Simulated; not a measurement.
# Fe3C: a trial structure relaxed

Aim: relax Fe3C from this start, Cu3Au (L1_2) type (Pm-3m, No. 221), and see where it ends.

Method: DFT PBE, scalar-relativistic, plane waves, PAW.

## Step 1: Starting point

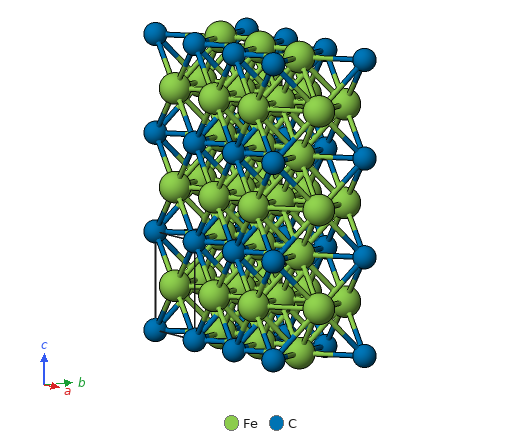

The starting structure, seen slightly off an axis (iron green, carbon blue). 3×1×3 cells are drawn. Atoms on the faces are drawn again on the opposite ones.

As a file:

```
Fe C
1.0
     3.42611    0.00000    0.00000
     0.00000    3.42611    0.00000
     0.00000    0.00000    3.42611
Fe C
3 1
Direct
  0.00000 0.50000 0.50000
  0.50000 0.00000 0.50000
  0.50000 0.50000 0.00000
  0.00000 0.00000 0.00000
```

## Step 2: Quick check of gap, pressure and forces

The input, input.yaml:

```yaml
crystal:
  lattice:
    - [3.4261139699, 0.0, 0.0]
    - [0.0, 3.4261139699, 0.0]
    - [0.0, 0.0, 3.4261139699]
  atoms:
    - { symbol: Fe, position: [0.0, 0.5, 0.5], spin: 4.0 }
    - { symbol: Fe, position: [0.5, 0.0, 0.5], spin: 4.0 }
    - { symbol: Fe, position: [0.5, 0.5, 0.0], spin: 4.0 }
    - { symbol: C, position: [0.0, 0.0, 0.0] }
basis:
  ecutwfc: 420
kpoints:
  mp_grid: { grid: [6, 6, 6] }
hamiltonian:
  xc: pbe
scf:
  occupations: { method: gaussian, width: 0.1 }
  lower_state_search: "off"
output:
  forces: true
  stress: true
  eigenvalues: true
  populations: true
magnetization:
  spin_polarized: true
```

Started as:

```
> dft run input.yaml --threads 1 --pin off --max-ram 2560MiB --backend cpu --events-out ev --progress --plain --runs-dir out
```

Standard output:

```text
Warning: RAYON_NUM_THREADS=1 ignored (pool sized by the plan → 1); use --threads N
Engine: dft, x86_64-unknown-linux-gnu
Pseudopotentials: kind: paw
Pseudopotential: Fe, paw, valence charge 16, recommended cutoff 420 eV (normal), Fe.paw
Pseudopotential: C, paw, valence charge 4, recommended cutoff 420 eV (normal), C.paw
Functional definition: PBE
  parameter kappa = 0.804
  parameter beta = 0.06672455060314922
  exchange = pbe_x(kappa = kappa, mu = beta*pi^2/3)
  correlation = pbe_c(beta = beta)
Crystal: 4 atoms, lattice volume = 40.217 Å³
Basis set: ecut = 420 eV, 751 PW (Γ), exchange–correlation on 48×48×48 points (8 copies of the dense FFT grid, shifted against one another)
Bands: 39, of which v1, the nominal top of the filled ones, is band 26 counted from 1 (25 counted from 0)
Symmetry: 48 space group operations
Space group: Pm-3m (ITA 221), of the structure as read, at distance tolerance 3.4e-5 Å
Magnetic group: BNS 221.92 (UNI 1594), of the structure as read, at distance tolerance 3.4e-5 Å
k-points: 20 of 216
Non-local potential: Fe, projectors of the file, l = 0: 3, l = 1: 2, l = 2: 3, l = 3: 1
Non-local potential: C, projectors of the file, l = 0: 2, l = 1: 2, l = 2: 1
PAW form: soft (Blöchl's): semilocal exchange-correlation on the pseudo side does not see the compensation charge
PAW one-centre angular grid: Fe, 590 points (default); XC on 64 Gauss nodes
PAW one-centre angular grid: C, 110 points (default); XC on 64 Gauss nodes
Initial density: superposition of atomic densities (chi_scale 0.1, normalization cell, long waves kept (reshape's long-wave potential 0.00 eV rms))
Starting moments: Σ|m| = 12 μB on 3 of 4 sites
Initial wavefunctions: pseudopotential atomic-orbital guess
Functional: x = pbe(κ = 0.804, μ = 0.2195149727645171), c = pbe(β = 0.06672455060314922)
SCF iter   1: F=—  HF=-13688.748127 eV  |F-HF|=—  |Δ(HF+E_count)|=         —  Δρ=1.23e-1 (↑8.26e-2 ↓1.23e-1)  dr2=2.99e0  dr2_m=3.56e0  M=7.932 μB ∫|m|=8.301 μB  β_m=0.30  ethr=3.10e-3  ⟨swp⟩=6.2  Hψ=5434  notcnv=0  defer=10
Mixer restart at iter 1: flushing history
preconditioner: auto → Kerker (q_TF=auto, 2.848 Å⁻¹)  [metal: Δε(μ)=0.079 eV  Ē_g=10.309 eV  σ=0.100 eV  W_gap=0.38  n_scr=18 (ndim 8)  ℏωp=31.0 eV  f_vac=0.000  D(μ)=1.54/eV (n_scr^D=18)]
spin=Collinear: Kerker preconditioning applied to the charge; magnetization (m = ρ↑ − ρ↓) channel mixes plain (no charge-response kernel on spin).
spin-set hold released at iteration 1 (the charge has settled, or the pull on large starting moments outlasts its swing): the magnetisation degrees of freedom join the quasi-Newton model from the next iteration; the mixer history was flushed
SCF iter   2: F=—  HF=-13688.828752 eV  |F-HF|=—  |Δ(HF+E_count)|=   8.06e-2  Δρ=7.71e-2 (↑7.25e-2 ↓7.71e-2)  dr2=8.87e-1  dr2_m=1.90e0  M=7.914 μB ∫|m|=8.272 μB  β_m=0.60  ethr=3.10e-3  ⟨swp⟩=2.1  Hψ=2258  notcnv=0  defer=148
SCF iter   3: F=—  HF=-13689.376218 eV  |F-HF|=—  |Δ(HF+E_count)|=   5.47e-1  Δρ=4.54e-2 (↑1.45e-2 ↓4.54e-2)  dr2=7.12e-1  dr2_m=2.49e-1  M=7.307 μB ∫|m|=7.770 μB  β_m=0.57  ethr=1.70e-3  ⟨swp⟩=2.9  Hψ=2483  notcnv=0  defer=148
SCF iter   4: F=—  HF=-13689.291232 eV  |F-HF|=—  |Δ(HF+E_count)|=   8.50e-2  Δρ=1.36e-2 (↑1.36e-2 ↓1.24e-2)  dr2=1.63e-2  dr2_m=5.42e-2  M=6.980 μB ∫|m|=7.454 μB  β_m=0.79  ethr=1.37e-3  ⟨swp⟩=2.5  Hψ=2588  notcnv=0  defer=146
SCF iter   5: F=—  HF=-13689.309542 eV  |F-HF|=—  |Δ(HF+E_count)|=   1.83e-2  Δρ=4.28e-3 (↑2.37e-3 ↓4.28e-3)  dr2=5.51e-3  dr2_m=1.73e-3  M=6.576 μB ∫|m|=7.073 μB  β_m=0.89  ethr=3.14e-5  ⟨swp⟩=2.0  Hψ=2515  notcnv=0  defer=146
SCF iter   6: F=—  HF=-13689.310933 eV  |F-HF|=—  |Δ(HF+E_count)|=   1.39e-3  Δρ=1.61e-3 (↑1.19e-3 ↓1.61e-3)  dr2=1.54e-4  dr2_m=6.72e-4  M=6.627 μB ∫|m|=7.117 μB  β_m=0.95  ethr=1.06e-5  ⟨swp⟩=2.0  Hψ=1809  notcnv=0  defer=146
SCF iter   7: F=—  HF=-13689.311316 eV  |F-HF|=—  |Δ(HF+E_count)|=   3.83e-4  Δρ=7.42e-4 (↑7.42e-4 ↓3.19e-4)  dr2=1.08e-4  dr2_m=8.99e-5  M=6.596 μB ∫|m|=7.088 μB  β_m=0.97  ethr=2.96e-7  ⟨swp⟩=2.1  Hψ=2229  notcnv=0  defer=146
SCF iter   8: F=—  HF=-13689.311326 eV  |F-HF|=—  |Δ(HF+E_count)|=   9.34e-6  Δρ=2.02e-4 (↑2.02e-4 ↓7.46e-5)  dr2=1.23e-5  dr2_m=5.89e-6  M=6.586 μB ∫|m|=7.080 μB  β_m=0.99  ethr=2.07e-7  ⟨swp⟩=1.8  Hψ=1674  notcnv=0  defer=146
SCF iter   9: F=—  HF=-13689.311322 eV  |F-HF|=—  |Δ(HF+E_count)|=   3.11e-6  Δρ=6.64e-5 (↑3.28e-5 ↓6.64e-5)  dr2=8.66e-7  dr2_m=6.61e-7  M=6.584 μB ∫|m|=7.077 μB  β_m=0.99  ethr=2.36e-8  ⟨swp⟩=2.5  Hψ=2147  notcnv=0  defer=146
SCF iter  10: F=-13689.311323 eV  HF=-13689.311323 eV  |F-HF|=1.84e-9  |Δ(HF+E_count)|=   1.30e-7  Δρ=1.09e-5 (↑7.55e-6 ↓1.09e-5)  dr2=2.41e-8  dr2_m=2.37e-8  M=6.583 μB ∫|m|=7.076 μB  ethr=1.92e-10  ⟨swp⟩=8.6  Hψ=7034  notcnv=0
SCF 1 converged in 10 iterations: F = -13689.311323 eV  dr2 = 2.41e-8
SCF converged after 10 iterations
Magnetization: 6.5826 μB (29.2913 up, 22.7087 down)
Absolute magnetization: 7.0781 μB (∫|ρ↑−ρ↓|, with the PAW one-centre terms)
Spin contamination: 0.1235 ħ² per cell (⟨S²⟩ above its minimum at these occupations)
Per-site moments (μB) at R_I (Å): [(2.2302175735564305, 0.9993342237591293), (2.2302175735564296, 0.9993342237591293), (2.2302175735564314, 0.9993342237591293), (-0.19752182313760572, 0.9993342237591293)]
Free energy (F): -13689.311323 eV
Harris-Foulkes:  -13689.311323 eV  (|F-HF|=1.84e-9)
Internal energy: -13689.293827 eV  (E = F + TS)
E sigma→0 (E₀):  -13689.302575 eV
Entropy (-TS):   -0.017496 eV (-4.374 meV/atom)
Fermi energy:    18.398037 eV
--- Per-component energies (eV) ---
  E_band       = -629.219198
  E_kinetic    = 1134.925281
  E_local      = -6741.507179  (includes V_loc(G=0)·N_el)
  E_nonlocal   = 687.846108
  E_hartree    = 2854.464245
  E_xc         = -399.599344
  E_vxc        = -512.281414  (∫ρ·V_xc dr)
  E_paw        = -4200.509773  (= ΣΔE_a)
  E_vpaw       = -907.129161  (= ΣTr[D̂ρ^β])
  E_aug_tail   = 0.002562  (compensation charges beyond the density's cutoff)
  E_ewald      = -7024.915725
  E_smearing   = -0.017496  (= −TS)
  E_closure    = 0.000000  (closes the sum)
  Σ components = -13689.311323   (vs F -13689.311323, Δ=0.00e0)
--- Forces (eV/Å), atoms counted from 1 ---
  atom   1  Fe     0.00000000    -0.00000000     0.00000000
  atom   2  Fe     0.00000000    -0.00000000     0.00000000
  atom   3  Fe     0.00000000     0.00000000    -0.00000000
  atom   4  C     -0.00000000     0.00000000     0.00000000
  max |Σ_I F_I| component: 1.28e-28 eV/Å
--- Stress (GPa, compression-positive) ---
       -3.882491       0.000000       0.000000
       -0.000000      -3.882491       0.000000
        0.000000       0.000000      -3.882491
  P = ⅓ Tr σ = -3.8825 GPa (-38.825 kbar)
--- Band table (eV; the first three rows and the last of 40) ---
  k-point 0 ↑: bands = ["-70.2232", "-70.1003", "-70.1003", "-36.4283", "-36.4283", "-36.4283", "-36.1982", "-36.1982", "-36.1982", "-36.0049", "-36.0049", "-36.0049", "5.1858", "11.4761", "13.7240", "13.7240", "13.7307", "13.7307", "13.7307", "16.0556", "16.0556", "16.0556", "16.2369", "16.2369", "16.2369", "17.1338", "17.1338", "18.0577", "18.4447", "18.4447", "18.4447", "19.0936", "26.4235", "26.4235", "26.4235", "27.5206", "27.5206", "34.6013", "34.6230"]
  k-point 1 ↑: bands = ["-70.2159", "-70.1075", "-70.1002", "-36.4125", "-36.4125", "-36.4038", "-36.2031", "-36.2031", "-36.1998", "-36.0338", "-36.0160", "-36.0160", "5.4568", "11.6376", "13.1647", "13.6844", "13.6844", "13.8255", "13.9771", "15.4176", "15.4176", "15.6369", "16.1217", "16.9637", "17.0593", "17.0593", "17.1340", "17.8781", "18.3750", "18.3750", "18.4451", "19.9305", "24.8325", "26.4649", "26.4649", "27.4413", "29.2297", "33.3273", "33.3273"]
  k-point 2 ↑: bands = ["-70.1971", "-70.1261", "-70.1001", "-36.3743", "-36.3743", "-36.3377", "-36.2188", "-36.2188", "-36.2029", "-36.1089", "-36.0388", "-36.0388", "6.1417", "11.2309", "12.6359", "13.5074", "13.5074", "14.0502", "14.6134", "15.3441", "15.3441", "15.6446", "15.8560", "16.4527", "16.9070", "16.9070", "17.0653", "17.4566", "18.4460", "19.0594", "19.0594", "20.6608", "23.4934", "26.1141", "26.1141", "27.2496", "31.7002", "32.2490", "32.8725"]
  k-point 19 ↓: bands = ["-67.5241", "-67.5241", "-67.5241", "-34.0729", "-33.8573", "-33.8573", "-33.8573", "-33.4765", "-33.4765", "-33.4619", "-33.4619", "-33.4619", "7.2751", "14.0258", "14.0258", "14.0258", "14.5589", "14.5589", "14.5589", "17.2481", "17.2481", "17.2481", "18.0865", "18.8832", "18.8832", "18.8832", "19.2449", "19.5448", "19.5448", "20.2405", "20.2405", "20.2405", "25.8383", "25.8383", "25.8383", "28.7371", "28.7371", "28.7371", "39.9617"]
--- Löwdin populations: 4 sites ---
  site symbol       q [e]    m [muB]
     0     Fe     15.5323     2.2882
     1     Fe     15.5323     2.2882
     2     Fe     15.5323     2.2882
     3      C      4.9364    -0.2478
  spilling = 0.008974 (of n_electrons = 52.000000)
```

It took 2.3 s on 1 thread of Intel Xeon 6975P-C (Granite Rapids), shared host; peak memory 0.38 GiB.

Site by site:

```csv
atom,moment in the atom's sphere (μB),Löwdin electrons
Fe1,2.23,15.53
Fe2,2.23,15.53
Fe3,2.23,15.53
C4,-0.20,4.94
```

The Löwdin counts miss 0.47 of the 52 electrons, which the atomic orbitals do not span, so they are no charges.

The probe gives pressure -3.9 GPa, largest force 0.00 eV/Å, gap on this mesh none (metal). The gap decides the next run's mesh: 14×14×14 points.

(Continued in part 2 of 4.)
